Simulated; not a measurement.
# Which axis? Three views of SbAs

SbAs, hexagonal, space group P6₃mc (No. 186); a = 4.825 Å and c = 5.931 Å. This is the relaxed structure, by LDA.

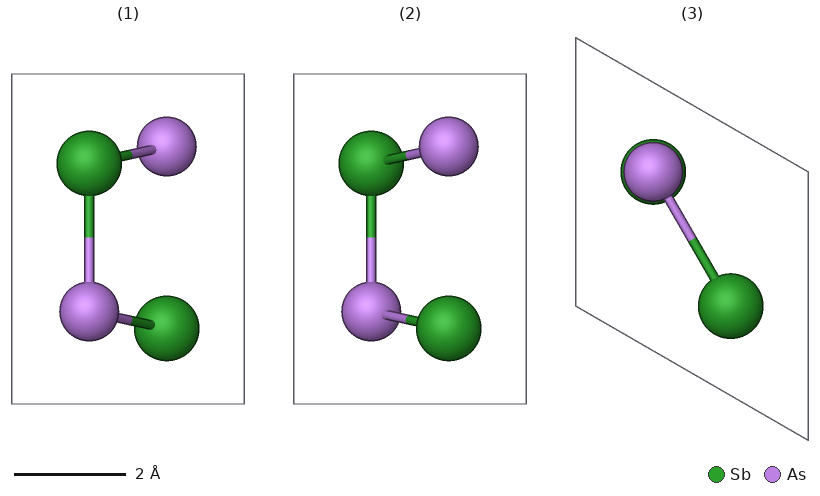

**Which panel looks down c?** Panel (3). Down c the outline of a hexagonal cell is a rhombus with angles of 60° and 120°, 4.82 Å on a side. The other two show rectangles of 4.18 by 5.93 Å, since a and b make an angle of 120° and so one of them is seen foreshortened.

Atoms that lie behind one another merge in such a view: the 4 balls drawn show at 4 places down a, 4 places down b and 2 places down c.

The structure was constructed for the calculation and doesn't come from an experiment.

Cost of the run (cell relaxation, LDA, SbAs, 4 atoms, k-mesh 10×10×6, cutoff 420 eV): 40 s of wall time on 4 threads of Arm Neoverse V1, shared host.
